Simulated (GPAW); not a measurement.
## Magnetic state of Fe2 Ru1 Fe2 0001 from several starts

A self-consistent run ends on one state, which hangs on the start. Several orders of Fe2 Ru1 Fe2 0001 are started in GPAW and their energies compared.

Calculated with GPAW 26.7.0; PBE; plane waves with GPAW's PAW setups, scalar-relativistic.

## (1) The starting structure

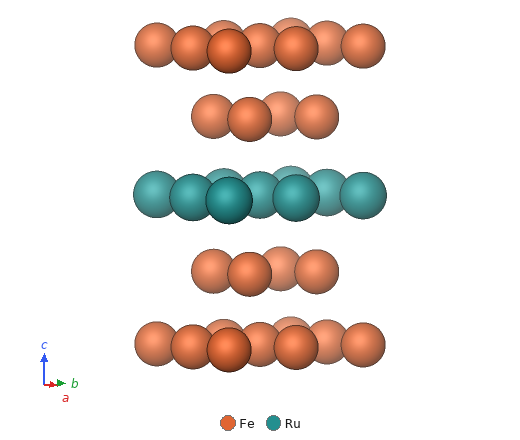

The cell as given, from the side, with the c axis up (iron orange, ruthenium teal). 2×2×1 cells are drawn. Some periodic images of atoms are drawn too.

The cell holds 5 atoms: 4 Fe and 1 Ru. Its edges and angles: a = 2.706 Å, b = 2.706 Å, c = 19.727 Å, α = 90.0°, β = 90.0°, γ = 120.0°. ideal sites on the substrate's mesh, layer spacings from atomic volumes, unrelaxed, 12 A of vacuum. Vacuum lies along c.

## (2) Start 1: ferro ++++

The parallel start comes first: it fits the smallest cell, keeps the most symmetry and shows whether parallel moments form.

order1.py reads:

```python
import json
import numpy as np
from ase import Atoms
from ase.parallel import paropen, parprint
from gpaw import GPAW

atoms = Atoms(['Fe', 'Fe', 'Ru', 'Fe', 'Fe'],
    cell=[[2.706, 0.0, 0.0],
         [-1.353, 2.343465, 0.0],
         [0.0, 0.0, 19.726981]],
    scaled_positions=[[0.0, 0.0, 0.304152],
         [0.333333, 0.666667, 0.398479],
         [0.0, 0.0, 0.5],
         [0.333333, 0.666667, 0.601521],
         [0.0, 0.0, 0.695848]],
    pbc=True,
    magmoms=[2.6, 2.6, 0.0, 2.6, 2.6])
atoms.calc = GPAW(mode={'name': 'pw', 'ecut': 450},
    xc='PBE',
    kpts={'size': (20, 20, 1), 'gamma': True},
    occupations={'name': 'fermi-dirac', 'width': 0.05},
    convergence={'density': 1e-05, 'energy': 1e-05},
    maxiter=200,
    mixer={'name': 'pulay', 'beta': 0.03, 'nmaxold': 8, 'weight': 100},
    symmetry={'tolerance': 1e-4},
    txt='order1.txt')
e = atoms.get_potential_energy(force_consistent=True)
res = {'free_energy': e, 'energy_sigma0': atoms.get_potential_energy(), 'fermi_energy': atoms.calc.get_fermi_level()}
res['moments'] = atoms.get_magnetic_moments().tolist()
res['total'] = atoms.get_magnetic_moment()
parprint('site moments (muB):', np.round(res['moments'], 3))
parprint(f"total moment: {res['total']:.3f} muB")
parprint(f'free energy: {e:.6f} eV')
atoms.calc.write('order1.gpw')
with paropen('results.json', 'w') as f:
    json.dump(res, f)
```

Command:

```console
> OMP_NUM_THREADS=1 mpirun -n 4 gpaw python order1.py > order1.log
```

Numbers of over 12 decimals in the logs are rounded to 6 here.

Output:

```text
site moments (muB): [ 2.759  2.154 -0.19   2.154  2.759]
total moment: 9.854 muB
free energy: -42.637762 eV

--- order1.txt ---
Input parameters:
  mode=PW(ecut=450),
  convergence={'density': 1e-05, 'energy': 1e-05},
  kpts=MonkhorstPack(size=(20, 20, 1), gamma=True),
  maxiter=200,
  mixer=Pulay(name='pulay', nmaxold=8, beta=0.03, weight=100, sigma=0.015, g_ss=None),
  occupations=Occupations(name='fermi-dirac', width=0.05),
  symmetry=Symmetry(tolerance=0.0001),
  xc=XC(name='PBE')

Diagonalizing LCAO Hamiltonian
Converting LCAO to pw mode

       Fe

        Fe

       Ru
        Fe

       Fe

Atoms  # Å, Bohr magnetons
|   | symbol |         x |        y |         z |    initial magnetic moments |
|---|--------|-----------|----------|-----------|-----------------------------|
| 0 |     Fe |  0.000000 | 0.000000 |  6.000001 | ( 0.0000,  0.0000,  2.6000) |
| 1 |     Fe | -0.000001 | 1.562311 |  7.860788 | ( 0.0000,  0.0000,  2.6000) |
| 2 |     Ru |  0.000000 | 0.000000 |  9.863490 | ( 0.0000,  0.0000,  0.0000) |
| 3 |     Fe | -0.000001 | 1.562311 | 11.866193 | ( 0.0000,  0.0000,  2.6000) |
| 4 |     Fe |  0.000000 | 0.000000 | 13.726980 | ( 0.0000,  0.0000,  2.6000) |

Unit cell  # Å
| periodic |         x |        y |         z |   lengths |     angles |
|----------|-----------|----------|-----------|-----------|------------|
|      yes |  2.706000 | 0.000000 |  0.000000 |  2.706000 |  90.000000 |
|      yes | -1.353000 | 2.343465 |  0.000000 |  2.706000 |  90.000000 |
|      yes |  0.000000 | 0.000000 | 19.726981 | 19.726981 | 119.999997 |

Number of symmetries: 12

BZ-sampling:
  Number of BZ points: 400
  Number of IBZ points: 44

  Monkhorst-Pack size: [20, 20, 1]
  Monkhorst-Pack shift: [0.025, 0.025, 0.0]

K-points  # in reciprocal-cell coordinates
|     |                                coordinates |     weight |
|-----|--------------------------------------------|------------|
|   0 | ( -0.00000000,  -0.00000000,   0.00000000) | 0.00250000 |
|   1 | (  0.05000000,  -0.00000000,   0.00000000) | 0.01500000 |
|   2 | (  0.10000000,  -0.05000000,   0.00000000) | 0.01500000 |
|   3 | (  0.10000000,  -0.00000000,   0.00000000) | 0.01500000 |
|   4 | (  0.15000000,  -0.05000000,   0.00000000) | 0.03000000 |
|   5 | (  0.15000000,  -0.00000000,   0.00000000) | 0.01500000 |
|   6 | (  0.20000000,  -0.10000000,   0.00000000) | 0.01500000 |
|   7 | (  0.20000000,  -0.05000000,   0.00000000) | 0.03000000 |
|   8 | (  0.20000000,  -0.00000000,   0.00000000) | 0.01500000 |
|   9 | (  0.25000000,  -0.10000000,   0.00000000) | 0.03000000 |
| ... |                                            |            |
|  43 | (  0.50000000,   0.50000000,   0.00000000) | 0.00750000 |

Plane wave coefficients: 2741
Cutoff: 450.000000 eV

Spin-components: 2 (collinear spins)
Bands:           40
Projectors:      30
Spin-degeneracy: 1
Datatype:        complex128

Parallelization:
  kpt:    4
  domain: 1
  band:   1

Density:
  Valence electrons: 48.0
  Components: 2
  Grid points: [14 14 98]
  Charge: 0.0  # |e|

Potential:
  Grid points: [14 14 98]

species:
  Fe:
    name:    Iron
    Z:       26.0
    valence: 8
    core:    18
    charge:  0.0  # [|e|]
    compensation charges:
      type: gauss
      rc: 0.33  # [Å]
      lmax: 2
    cutoffs:
      filter: 2.06  # [Å]
      core: 2.67  # [Å]
    projectors
    | kind |    occ | energy [eV] | rcut [Å] |
    |------|--------|-------------|----------|
    |   4s |  2.000 |      -5.291 |    1.164 |
    |   4p |  0.000 |      -1.326 |    1.058 |
    |   3d |  6.000 |      -7.505 |    1.058 |
    |    s |        |      21.920 |    1.164 |
    |    p |        |      25.885 |    1.058 |
    |    d |        |      19.706 |    1.058 |

    Using partial waves for Fe as LCAO basis

  Ru:
    name:    Ruthenium
    Z:       44.0
    valence: 16
    core:    28
    charge:  0.0  # [|e|]
    compensation charges:
      type: gauss
      rc: 0.39  # [Å]
      lmax: 2
    cutoffs:
      filter: 2.16  # [Å]
      core: 1.30  # [Å]
    projectors
    | kind |    occ | energy [eV] | rcut [Å] |
    |------|--------|-------------|----------|
    |   4s |  2.000 |     -76.316 |    1.281 |
    |   5s |  1.000 |      -4.236 |    1.281 |
    |   4p |  6.000 |     -46.423 |    1.286 |
    |   5p |  0.000 |      -0.913 |    1.286 |
    |   4d |  7.000 |      -5.203 |    1.254 |
    |    d |        |      22.008 |    1.254 |

    Using partial waves for Ru as LCAO basis

Reference energy: -261722.943383  # eV

eigensolver:
  PPCG
  Converge bands: occupied
  niter=2

density mixing:
  Pulay-Mixer
  Linear mixing parameters: 0.03
  Old densities: 8
  Fourier metric: weight=100, sigma=0.015

occupation numbers:
  Fermi-Dirac:
    width: 0.0500  # eV

poisson solver:
  ecut: 3600.000000  # eV

xc functional:
  name: PBE with 2 nearest neighbor stencil

convergence criteria:
- Maximum integral of absolute [dens]ity change: 1e-05 electrons / valence electron
- Maximum [total energy] change in last 3 cyles: 1e-05 eV / valence electron
- Maximum integral of absolute [eigenst]ate change: 4e-08 eV^2 / valence electron
maximum number of iterations: 200

SCF iterations
|iter     |      energy | eigst |  dens |  magmom |
|---------|-------------|-------|-------|---------|
|iter:   1|       0s |  -47.248016 | +0.27 |       | +10.4174|
|iter:   2|       2s |  -44.618181 | -1.13 | -0.71 | +10.3461|
|iter:   3|       4s |  -43.697803 | -1.85 | -0.75 | +10.3341|
|iter:   4|       7s |  -43.067366 | -2.03 | -0.94 | +10.2821|
|iter:   5|       9s |  -42.429134 | -1.37 | -1.03 | +10.1496|
|iter:   6|      12s |  -42.410175 | -2.24 | -1.25 | +10.1316|
|iter:   7|      15s |  -42.412924 | -3.36 | -1.27 | +10.1346|
|iter:   8|      18s |  -42.497785 | -1.78 | -1.26 |  +9.9860|
|iter:   9|      22s |  -42.503523 | -2.26 | -1.48 |  +9.9982|
|iter:  10|      25s |  -42.538795 | -2.76 | -1.50 |  +9.9648|
[... 28 iterations left out ...]
|iter:  39|     113s |  -42.606700c| -8.03c| -4.37 |  +9.8561|
|iter:  40|     114s |  -42.606699c| -8.17c| -4.46 |  +9.8559|
|iter:  41|     116s |  -42.606699c| -8.56c| -4.52 |  +9.8557|
|iter:  42|     117s |  -42.606698c| -9.00c| -4.54 |  +9.8556|
|iter:  43|     119s |  -42.606695c| -7.74c| -4.55 |  +9.8546|
|iter:  44|     120s |  -42.606694c| -8.19c| -4.81 |  +9.8545|
|iter:  45|     122s |  -42.606695c| -8.91c| -4.87 |  +9.8546|
|iter:  46|     123s |  -42.606695c| -9.15c| -4.86 |  +9.8546|
|iter:  47|     124s |  -42.606694c| -8.79c| -4.88 |  +9.8543|
|iter:  48|     125s |  -42.606693c| -8.66c| -5.04c|  +9.8542|

Converged in 48 steps
Energy contributions relative to reference atoms: (reference = -261722.943383)

Energy contributions:
  Kinetic:          33.174264
  Coulomb:         -30.938351
  Zero:              0.357985
  External:          0.000000
  Xc:              -45.169523
  Entropy:          -0.062138
  Spinorbit:         0.000000
  ----------------------------
  Free energy:     -42.637762
  Extrapolated:    -42.606693

dipole moment: (-15.462211, -17.218382, -0.000395)  # |e|*Ang

Total magnetic moment: (0.000000, 0.000000, 9.854181)

Local magnetic moments
|        x |        y |         z |
|----------|----------|-----------|
| 0.000000 | 0.000000 |  2.758591 |  # Fe   0
| 0.000000 | 0.000000 |  2.154454 |  # Fe   1
| 0.000000 | 0.000000 | -0.190131 |  # Ru   2
| 0.000000 | 0.000000 |  2.154454 |  # Fe   3
| 0.000000 | 0.000000 |  2.758591 |  # Fe   4

Fermi level: 3.106
Eigenvalues  # (at kpt = [-0.000, -0.000, 0.000])
| band index |      eig [eV] | occ [0-1] |      eig [eV] | occ [0-1] |
|------------|---------------|-----------|---------------|-----------|
|          0 |       -69.751 |     1.000 |       -69.869 |     1.000 |
|        ... |               |           |               |           |
|         19 |         0.971 |     1.000 |         2.932 |     0.970 |
|         20 |         0.971 |     1.000 |         2.932 |     0.970 |
|         21 |         1.079 |     1.000 |         3.250 |     0.053 |
|         22 |         1.288 |     1.000 |         3.369 |     0.005 |
|         23 |         1.288 |     1.000 |         3.439 |     0.001 |
|         24 |         1.292 |     1.000 |         3.439 |     0.001 |
|         25 |         1.620 |     1.000 |         3.719 |     0.000 |
|         26 |         1.621 |     1.000 |         4.184 |     0.000 |
|         27 |         2.247 |     1.000 |         4.185 |     0.000 |
|         28 |         2.247 |     1.000 |         4.389 |     0.000 |
|         29 |         2.656 |     1.000 |         4.637 |     0.000 |
|         30 |         2.657 |     1.000 |         4.638 |     0.000 |
|         31 |         2.988 |     0.913 |         4.805 |     0.000 |
|         32 |         3.796 |     0.000 |         4.805 |     0.000 |
|         33 |         3.796 |     0.000 |         4.866 |     0.000 |
|        ... |               |           |               |           |
|         39 |        13.253 |     0.000 |        13.934 |     0.000 |

No gap
No difference between direct/indirect transitions
```

Elapsed: 2.2 min, on 4 MPI ranks of Intel Xeon 6975P-C (Granite Rapids), shared host; peak memory 0.98 GiB; 8.8 min of CPU time.

Spin moment in the augmentation sphere by atom:

```
atom  spin moment in the augmentation sphere (μB)
 Fe1                                         2.76
 Fe2                                         2.15
 Ru3                                        -0.19
 Fe4                                         2.15
 Fe5                                         2.76
```

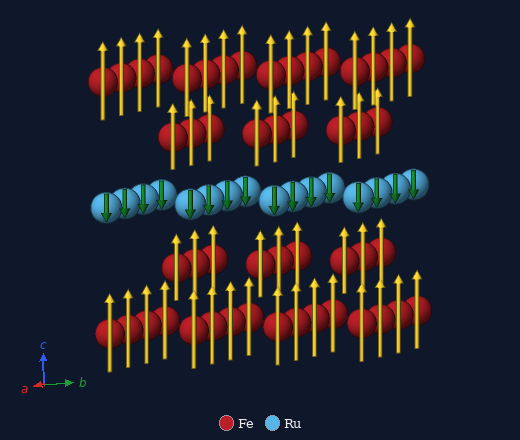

Spin moment in the augmentation sphere as arrows, the longest 2.76 μB. Up and down stand for the sign. Arrows give size and sign along the axis of quantisation, drawn up and down the page. Each arrow also spans its atom, so small moments look longer than they are. The two directions have two colours. 3×3×1 cells are drawn. Some periodic images of atoms are drawn too.

This step gave:

| Property | Result |
| --- | --- |
| magnetization | 9.854 μB |
| final state | ferromagnetic |

After 48 cycles the largest moment stands at 2.76 μB.

## (3) Run 2 (antiferro ++--)

Reversing part of the moments tests the sign of the couplings between them.

order2.py is the script of step 2 with these lines changed:

```diff
@@ -16,3 +16,3 @@
     pbc=True,
-    magmoms=[2.6, 2.6, 0.0, 2.6, 2.6])
+    magmoms=[2.6, 2.6, 0.0, -2.6, -2.6])
 atoms.calc = GPAW(mode={'name': 'pw', 'ecut': 450},
@@ -25,3 +25,3 @@
     symmetry={'tolerance': 1e-4},
-    txt='order1.txt')
+    txt='order2.txt')
 e = atoms.get_potential_energy(force_consistent=True)
@@ -33,3 +33,3 @@
 parprint(f'free energy: {e:.6f} eV')
-atoms.calc.write('order1.gpw')
+atoms.calc.write('order2.gpw')
 with paropen('results.json', 'w') as f:
```

Command:

```console
> OMP_NUM_THREADS=1 mpirun -n 4 gpaw python order2.py > order2.log
```

Output:

```text
site moments (muB): [ 2.75   2.356  0.    -2.356 -2.75 ]
total moment: 0.000 muB
free energy: -42.712599 eV

--- order2.txt ---
Input parameters:
  mode=PW(ecut=450),
  convergence={'density': 1e-05, 'energy': 1e-05},
  kpts=MonkhorstPack(size=(20, 20, 1), gamma=True),
  maxiter=200,
  mixer=Pulay(name='pulay', nmaxold=8, beta=0.03, weight=100, sigma=0.015, g_ss=None),
  occupations=Occupations(name='fermi-dirac', width=0.05),
  symmetry=Symmetry(tolerance=0.0001),
  xc=XC(name='PBE')

Diagonalizing LCAO Hamiltonian
Converting LCAO to pw mode

       Fe

        Fe

       Ru
        Fe

       Fe

Atoms  # Å, Bohr magnetons
|   | symbol |         x |        y |         z |    initial magnetic moments |
|---|--------|-----------|----------|-----------|-----------------------------|
| 0 |     Fe |  0.000000 | 0.000000 |  6.000001 | ( 0.0000,  0.0000,  2.6000) |
| 1 |     Fe | -0.000001 | 1.562311 |  7.860788 | ( 0.0000,  0.0000,  2.6000) |
| 2 |     Ru |  0.000000 | 0.000000 |  9.863490 | ( 0.0000,  0.0000,  0.0000) |
| 3 |     Fe | -0.000001 | 1.562311 | 11.866193 | ( 0.0000,  0.0000, -2.6000) |
| 4 |     Fe |  0.000000 | 0.000000 | 13.726980 | ( 0.0000,  0.0000, -2.6000) |

Unit cell  # Å
| periodic |         x |        y |         z |   lengths |     angles |
|----------|-----------|----------|-----------|-----------|------------|
|      yes |  2.706000 | 0.000000 |  0.000000 |  2.706000 |  90.000000 |
|      yes | -1.353000 | 2.343465 |  0.000000 |  2.706000 |  90.000000 |
|      yes |  0.000000 | 0.000000 | 19.726981 | 19.726981 | 119.999997 |

Number of symmetries: 6

BZ-sampling:
  Number of BZ points: 400
  Number of IBZ points: 44

  Monkhorst-Pack size: [20, 20, 1]
  Monkhorst-Pack shift: [0.025, 0.025, 0.0]

Plane wave coefficients: 2741
Cutoff: 450.000000 eV

Spin-components: 2 (collinear spins)
Bands:           33
Projectors:      30
Spin-degeneracy: 1
Datatype:        complex128

Parallelization:
  kpt:    4
  domain: 1
  band:   1

Density:
  Valence electrons: 48.0
  Components: 2
  Grid points: [14 14 98]
  Charge: 0.0  # |e|

Potential:
  Grid points: [14 14 98]

[... setups left out ...]
Reference energy: -261722.943383  # eV

eigensolver:
  PPCG
  Converge bands: occupied
  niter=2

density mixing:
  Pulay-Mixer
  Linear mixing parameters: 0.03
  Old densities: 8
  Fourier metric: weight=100, sigma=0.015

occupation numbers:
  Fermi-Dirac:
    width: 0.0500  # eV

poisson solver:
  ecut: 3600.000000  # eV

xc functional:
  name: PBE with 2 nearest neighbor stencil

convergence criteria:
- Maximum integral of absolute [dens]ity change: 1e-05 electrons / valence electron
- Maximum [total energy] change in last 3 cyles: 1e-05 eV / valence electron
- Maximum integral of absolute [eigenst]ate change: 4e-08 eV^2 / valence electron
maximum number of iterations: 200

SCF iterations
|iter     |      energy | eigst |  dens |  magmom |
|---------|-------------|-------|-------|---------|
|iter:   1|       0s |  -47.270705 | +0.32 |       |  -0.0000|
|iter:   2|       1s |  -44.594086 | -0.76 | -0.72 |  +0.0000|
|iter:   3|       4s |  -43.722601 | -1.37 | -0.78 |  -0.0000|
|iter:   4|       6s |  -43.122968 | -1.57 | -0.96 |  +0.0000|
|iter:   5|       8s |  -42.497740 | -1.03 | -1.05 |  -0.0000|
|iter:   6|      10s |  -42.484670 | -2.23 | -1.25 |  +0.0000|
|iter:   7|      12s |  -42.485177 | -3.21 | -1.26 |  +0.0000|
|iter:   8|      14s |  -42.511585 | -1.80 | -1.26 |  +0.0001|
|iter:   9|      16s |  -42.516811 | -2.17 | -1.41 |  -0.0008|
|iter:  10|      18s |  -42.578518 | -2.35 | -1.44 |  +0.0001|
[... 34 iterations left out ...]
|iter:  45|      79s |  -42.681593c| -8.00c| -4.49 |  +0.0000|
|iter:  46|      80s |  -42.681590c| -7.55c| -4.48 |  +0.0000|
|iter:  47|      81s |  -42.681590c| -7.85c| -4.60 |  +0.0000|
|iter:  48|      82s |  -42.681591c| -8.57c| -4.61 |  +0.0000|
|iter:  49|      83s |  -42.681591c| -9.02c| -4.62 |  +0.0000|
|iter:  50|      84s |  -42.681592c| -8.69c| -4.63 |  +0.0000|
|iter:  51|      85s |  -42.681592c| -8.65c| -4.69 |  +0.0000|
|iter:  52|      86s |  -42.681592c| -8.77c| -4.75 |  +0.0000|
|iter:  53|      87s |  -42.681592c| -8.27c| -4.83 |  +0.0000|
|iter:  54|      88s |  -42.681592c| -8.69c| -5.03c|  +0.0000|

Converged in 54 steps
Energy contributions relative to reference atoms: (reference = -261722.943383)

Energy contributions:
  Kinetic:          36.381086
  Coulomb:         -33.466378
  Zero:              0.343619
  External:          0.000000
  Xc:              -45.908912
  Entropy:          -0.062015
  Spinorbit:         0.000000
  ----------------------------
  Free energy:     -42.712599
  Extrapolated:    -42.681592

dipole moment: (-15.468871, -17.205389, -0.000392)  # |e|*Ang

Total magnetic moment: (0.000000, 0.000000, 0.000001)

Local magnetic moments
|        x |        y |         z |
|----------|----------|-----------|
| 0.000000 | 0.000000 |  2.750056 |  # Fe   0
| 0.000000 | 0.000000 |  2.355905 |  # Fe   1
| 0.000000 | 0.000000 |  0.000000 |  # Ru   2
| 0.000000 | 0.000000 | -2.355904 |  # Fe   3
| 0.000000 | 0.000000 | -2.750056 |  # Fe   4

Fermi level: 3.144
Eigenvalues  # (at kpt = [-0.000, -0.000, 0.000])
| band index |      eig [eV] | occ [0-1] |      eig [eV] | occ [0-1] |
|------------|---------------|-----------|---------------|-----------|
|          0 |       -69.700 |     1.000 |       -69.700 |     1.000 |
|        ... |               |           |               |           |
|         18 |         1.402 |     1.000 |         1.402 |     1.000 |
|         19 |         2.233 |     1.000 |         2.233 |     1.000 |
|         20 |         2.233 |     1.000 |         2.233 |     1.000 |
|         21 |         2.329 |     1.000 |         2.329 |     1.000 |
|         22 |         2.566 |     1.000 |         2.566 |     1.000 |
|         23 |         2.566 |     1.000 |         2.566 |     1.000 |
|         24 |         2.933 |     0.986 |         2.933 |     0.986 |
|         25 |         2.933 |     0.985 |         2.933 |     0.985 |
|         26 |         3.204 |     0.229 |         3.204 |     0.229 |
|         27 |         3.539 |     0.000 |         3.539 |     0.000 |
|         28 |         3.607 |     0.000 |         3.607 |     0.000 |
|         29 |         3.607 |     0.000 |         3.607 |     0.000 |
|         30 |         4.259 |     0.000 |         4.259 |     0.000 |
|         31 |         4.550 |     0.000 |         4.550 |     0.000 |
|         32 |         4.550 |     0.000 |         4.550 |     0.000 |

No gap
No difference between direct/indirect transitions
```

Run time: 95 s. Hardware: 4 MPI ranks; peak memory 0.95 GiB; 6.3 min of CPU time.

Spin moment in the augmentation sphere by atom:

```
atom  spin moment in the augmentation sphere (μB)
 Fe1                                         2.75
 Fe2                                         2.36
 Ru3                                         0.00
 Fe4                                        -2.36
 Fe5                                        -2.75
```

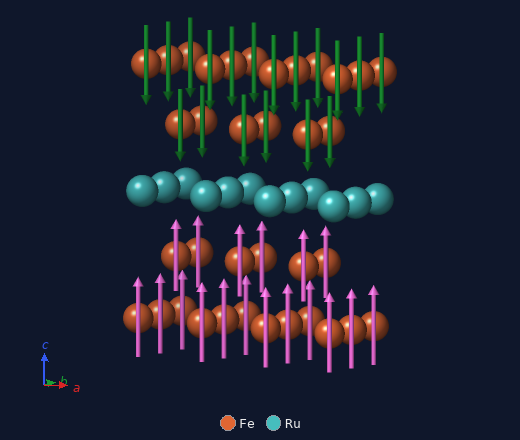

Spin moment in the augmentation sphere as arrows, the longest 2.75 μB. Up and down stand for the sign. Arrows give size and sign along the axis of quantisation, drawn up and down the page. The two directions have two colours. 3×2×1 cells are drawn. Some periodic images of atoms are drawn too.

Read from the output:

* magnetization: 0 μB
* final state: antiferromagnetic

It lies 18.7 meV a seeded atom under the first start, and its largest moment is 2.75 μB against 2.76 μB.

## (4) The states side by side

These are free energies at a smearing of 0.05 eV, so its entropy term is in the differences. They are divided by the number of seeded atoms, so that cells of unlike size compare.

Orders:

```
         start        final state  typed order kept  energy over the lowest (meV a seeded atom)  largest site moment (μB)  net moment (μB a primitive cell)  mesh matched  CPU time (s)
    ferro ++++      ferromagnetic               yes                                       18.71                     2.759                             9.854           yes         525.9
antiferro ++--  antiferromagnetic               yes                                           0                      2.75                                 0           yes         377.8
```

## (5) Results

* lowest state found: antiferromagnetic (typed antiferro ++--)
* largest site moment: 2.75 μB
* next state: ferromagnetic, 18.7 meV a seeded atom higher

In words: The lowest state found is antiferromagnetic, reached from the start antiferro ++--, with moments up to 2.75 μB. The next state costs 19 meV a seeded atom. This is the lowest of 2 finished starts, no proof of the ground state.

[Logs and program files are shortened in this print: banners, set-up blocks, solver, clock and traceback lines can be left out without a mark of their own.]

[Logs are printed without paths, hosts, clocks, repeated set-up lines and the standing remarks that a program may print on its own settings, such as how far it seeks lower states.]

[Hosts, paths, dates, database ids (printed as entryN), source tags and the programs' standing remarks are cut or masked in the printed files.]

[Where a cell is said to come from a database of computed structures, the database is the Materials Project.]
